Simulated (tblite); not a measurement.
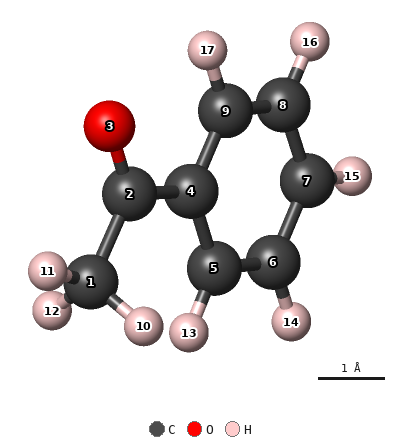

Figure 1. The starting structure (ball-and-stick view, seen at a tilt; atoms are numbered from 1 in the order of the input). Bond lengths as drawn: C–C 1.39 to 1.52 Å, C–H 1.08 to 1.10 Å and C–O 1.22 Å.

**Geometry relaxation of C8H8O**

C8H8O (acetophenone), SMILES CC(=O)c1ccccc1, computed with GFN2-xTB geometry optimisation, gas phase (tblite 0.8.0).

**Input**
```
{"job": {"xc": "GFN2-xTB", "basis": "xTB", "kind": "relax"}, "charge": 0, "multiplicity": 1}
C      2.659500    -0.352600     0.505800
C      1.675800     0.646400    -0.090100
O      2.077800     1.715000    -0.526300
C      0.226300     0.307500    -0.120000
C     -0.267800    -0.913900     0.394300
C     -1.641700    -1.186300     0.332300
C     -2.517000    -0.250800    -0.216300
C     -2.027300     0.958800    -0.705900
C     -0.661000     1.227600    -0.659000
H      2.626800    -1.283600    -0.058600
H      3.660800     0.059300     0.446500
H      2.415400    -0.532200     1.561400
H      0.384800    -1.659200     0.830100
H     -2.013900    -2.128300     0.719800
H     -3.586100    -0.460600    -0.249600
H     -2.721100     1.683400    -1.125400
H     -0.298200     2.181400    -1.048800
```

The first line tells a small driver script what to run in tblite; the rest is the geometry in Å.

Launched with:
```bash
OMP_NUM_THREADS=1 python <driver script> task.json out
```

**What the program printed**
```
step      E/eV     max force
  0    -686.94768    1.056
  1    -686.97196    0.957
  2    -686.98549    0.312
  3    -686.99267    0.220
  4    -686.99661    0.174
  5    -686.99797    0.085
  6    -686.99906    0.110
  7    -687.00039    0.114
  8    -687.00140    0.079
  9    -687.00202    0.058
 10    -687.00244    0.057
 11    -687.00281    0.051
 12    -687.00308    0.040
 13    -687.00324    0.025
 14    -687.00324    0.025
 15    -687.00329    0.021
 16    -687.00341    0.019
 17    -687.00344    0.019
 18    -687.00351    0.017
 19    -687.00356    0.023
 20    -687.00360    0.018
 21    -687.00363    0.013
 22    -687.00365    0.011
 23    -687.00367    0.013
 24    -687.00369    0.016
 25    -687.00372    0.017
 26    -687.00374    0.013
 27    -687.00376    0.015
 28    -687.00378    0.011
 29    -687.00379    0.006
 30    -687.00380    0.007
 31    -687.00380    0.007
 32    -687.00380    0.005
 33    -687.00381    0.005
 34    -687.00381    0.004
```

**Trajectory as extended XYZ (Å, eV, eV/Å), 6 of the 12 frames kept, from step=0 to step=34**
```
17
Properties=species:S:1:pos:R:3:forces:R:3 step=0 energy=-686.94768
C     2.6595   -0.3526    0.5058   -0.4530   0.1170   0.0960
C     1.6758    0.6464   -0.0901    0.4310   0.6540  -0.1620
O     2.0778    1.7150   -0.5263   -0.2990  -0.6680   0.2400
C     0.2263    0.3075   -0.1200    0.2020  -0.9140   0.4880
C    -0.2678   -0.9139    0.3943   -0.7030   0.3790  -0.3560
C    -1.6417   -1.1863    0.3323    0.6410   0.3580  -0.0520
C    -2.5170   -0.2508   -0.2163    0.1280   0.0560   0.0420
C    -2.0273    0.9588   -0.7059    0.1020  -0.2470   0.1030
C    -0.6610    1.2276   -0.6590   -0.6780   0.3870  -0.2490
H     2.6268   -1.2836   -0.0586   -0.0550   0.0010   0.1430
H     3.6608    0.0593    0.4465    0.0470   0.0760  -0.0310
H     2.4154   -0.5322    1.5614    0.0230  -0.0550  -0.3630
H     0.3848   -1.6592    0.8301   -0.0100   0.1910  -0.0910
H    -2.0139   -2.1283    0.7198    0.0280   0.1610  -0.0660
H    -3.5861   -0.4606   -0.2496    0.3290   0.0520  -0.0100
H    -2.7211    1.6834   -1.1254    0.2270  -0.1380   0.0910
H    -0.2982    2.1814   -1.0488    0.0380  -0.4100   0.1760
17
Properties=species:S:1:pos:R:3:forces:R:3 step=6 energy=-686.99906
C     2.6461   -0.3450    0.5025   -0.0300   0.0030   0.0050
C     1.6733    0.6524   -0.0872    0.0120  -0.0490   0.0140
O     2.0649    1.7095   -0.5276   -0.0200   0.0980  -0.0460
C     0.2276    0.2966   -0.1105   -0.0090   0.0140  -0.0010
C    -0.2766   -0.9049    0.3831    0.0580  -0.0500   0.0440
C    -1.6311   -1.1741    0.3299   -0.0300  -0.0050  -0.0030
C    -2.5083   -0.2494   -0.2116    0.0090  -0.0230   0.0100
C    -2.0226    0.9501   -0.7026   -0.0200   0.0310  -0.0100
C    -0.6698    1.2193   -0.6546    0.0380  -0.0060   0.0150
H     2.6153   -1.2831   -0.0461   -0.0540  -0.0130  -0.0160
H     3.6527    0.0643    0.4434   -0.0410   0.0180  -0.0170
H     2.4078   -0.5405    1.5452   -0.0530  -0.0080   0.0110
H     0.3812   -1.6392    0.8186    0.0610  -0.0290   0.0030
H    -2.0079   -2.1104    0.7134    0.0060  -0.0220   0.0160
H    -3.5657   -0.4607   -0.2495   -0.0300  -0.0220   0.0040
H    -2.7056    1.6746   -1.1203    0.0170   0.0230  -0.0180
H    -0.2881    2.1525   -1.0361    0.0880   0.0390  -0.0110
17
Properties=species:S:1:pos:R:3:forces:R:3 step=12 energy=-687.00308
C     2.6346   -0.3424    0.5006   -0.0080  -0.0040   0.0020
C     1.6684    0.6567   -0.0892   -0.0050   0.0210  -0.0150
O     2.0547    1.7160   -0.5325   -0.0100  -0.0180   0.0080
C     0.2263    0.2940   -0.1072    0.0210   0.0040   0.0070
C    -0.2704   -0.9109    0.3885    0.0040   0.0250  -0.0190
C    -1.6267   -1.1762    0.3330    0.0240   0.0020   0.0050
C    -2.5028   -0.2497   -0.2100    0.0120   0.0150   0.0000
C    -2.0194    0.9525   -0.7021    0.0260   0.0070  -0.0050
C    -0.6654    1.2200   -0.6519    0.0100   0.0020  -0.0030
H     2.5951   -1.2804   -0.0484   -0.0160   0.0020  -0.0250
H     3.6398    0.0664    0.4404    0.0160  -0.0120   0.0080
H     2.3889   -0.5403    1.5413   -0.0180   0.0170   0.0130
H     0.3956   -1.6443    0.8165   -0.0190  -0.0020  -0.0030
H    -2.0044   -2.1122    0.7163   -0.0080  -0.0180   0.0090
H    -3.5605   -0.4653   -0.2480    0.0040   0.0010   0.0000
H    -2.6971    1.6795   -1.1250   -0.0050  -0.0140   0.0030
H    -0.2637    2.1487   -1.0325   -0.0260  -0.0270   0.0140
17
Properties=species:S:1:pos:R:3:forces:R:3 step=21 energy=-687.00363
C     2.6329   -0.3420    0.5003   -0.0040  -0.0030   0.0020
C     1.6703    0.6597   -0.0901    0.0000  -0.0010  -0.0050
O     2.0560    1.7186   -0.5335   -0.0010   0.0050   0.0000
C     0.2289    0.2948   -0.1072    0.0040   0.0060   0.0010
C    -0.2683   -0.9101    0.3874    0.0040   0.0040  -0.0020
C    -1.6244   -1.1760    0.3338    0.0070  -0.0040   0.0030
C    -2.5006   -0.2500   -0.2089    0.0000   0.0020  -0.0020
C    -2.0170    0.9510   -0.7020    0.0020   0.0060  -0.0030
C    -0.6638    1.2197   -0.6516   -0.0050   0.0010  -0.0010
H     2.5869   -1.2776   -0.0526   -0.0060  -0.0050   0.0010
H     3.6421    0.0584    0.4446   -0.0030  -0.0010   0.0000
H     2.3809   -0.5364    1.5403   -0.0060  -0.0060   0.0040
H     0.3938   -1.6464    0.8158    0.0080   0.0040  -0.0030
H    -2.0025   -2.1120    0.7176    0.0020  -0.0110   0.0070
H    -3.5584   -0.4644   -0.2474   -0.0010  -0.0060   0.0040
H    -2.6969    1.6752   -1.1249   -0.0050   0.0100  -0.0070
H    -0.2669    2.1495   -1.0314    0.0040  -0.0030   0.0020
17
Properties=species:S:1:pos:R:3:forces:R:3 step=27 energy=-687.00376
C     2.6302   -0.3430    0.5005   -0.0070   0.0020  -0.0020
C     1.6711    0.6617   -0.0912   -0.0120  -0.0070   0.0050
O     2.0575    1.7207   -0.5339    0.0030  -0.0080   0.0040
C     0.2295    0.2967   -0.1079   -0.0020   0.0040  -0.0030
C    -0.2663   -0.9089    0.3866    0.0060   0.0050  -0.0020
C    -1.6222   -1.1762    0.3345    0.0050   0.0060  -0.0010
C    -2.4993   -0.2507   -0.2084    0.0000   0.0030   0.0000
C    -2.0176    0.9510   -0.7027    0.0060   0.0020   0.0000
C    -0.6644    1.2207   -0.6518    0.0040   0.0030  -0.0020
H     2.5808   -1.2782   -0.0530    0.0010   0.0000   0.0010
H     3.6410    0.0534    0.4468   -0.0020   0.0000   0.0000
H     2.3747   -0.5373    1.5399    0.0010   0.0000  -0.0020
H     0.3974   -1.6445    0.8137    0.0030   0.0020  -0.0010
H    -1.9985   -2.1128    0.7198    0.0010   0.0040  -0.0020
H    -3.5568   -0.4667   -0.2454   -0.0040  -0.0030   0.0000
H    -2.6974    1.6755   -1.1267    0.0030  -0.0110   0.0060
H    -0.2667    2.1505   -1.0308   -0.0050  -0.0010  -0.0010
17
Properties=species:S:1:pos:R:3:forces:R:3 step=34 energy=-687.00381
C     2.6283   -0.3441    0.5008    0.0010   0.0000   0.0000
C     1.6707    0.6615   -0.0911   -0.0010   0.0020   0.0020
O     2.0589    1.7201   -0.5330    0.0030   0.0000  -0.0010
C     0.2295    0.2982   -0.1087   -0.0010  -0.0010  -0.0010
C    -0.2650   -0.9077    0.3861   -0.0020   0.0010  -0.0010
C    -1.6206   -1.1757    0.3347   -0.0020   0.0000   0.0000
C    -2.4984   -0.2509   -0.2080    0.0010   0.0010   0.0000
C    -2.0173    0.9509   -0.7025   -0.0020  -0.0010  -0.0010
C    -0.6645    1.2220   -0.6525   -0.0010  -0.0010   0.0010
H     2.5788   -1.2791   -0.0529    0.0010  -0.0020   0.0010
H     3.6392    0.0519    0.4475    0.0020  -0.0010   0.0010
H     2.3724   -0.5382    1.5401    0.0010  -0.0010  -0.0010
H     0.3996   -1.6429    0.8125   -0.0010   0.0030  -0.0010
H    -1.9966   -2.1122    0.7202    0.0020   0.0000   0.0000
H    -3.5560   -0.4678   -0.2447    0.0030   0.0010   0.0000
H    -2.6983    1.6739   -1.1264   -0.0010   0.0000   0.0010
H    -0.2679    2.1522   -1.0318   -0.0020  -0.0030   0.0000
```

**Summary**

- outcome: converged
- total energy: −687.0038 eV
- hardware: 1 CPU thread, shared host
- peak memory: 0.18 GiB

The GFN2-xTB geometry optimisation behind this (17 atoms in its input) needed 0.22 s of wall time on one thread of Arm Neoverse V1. The machine was shared, so the time is rough.
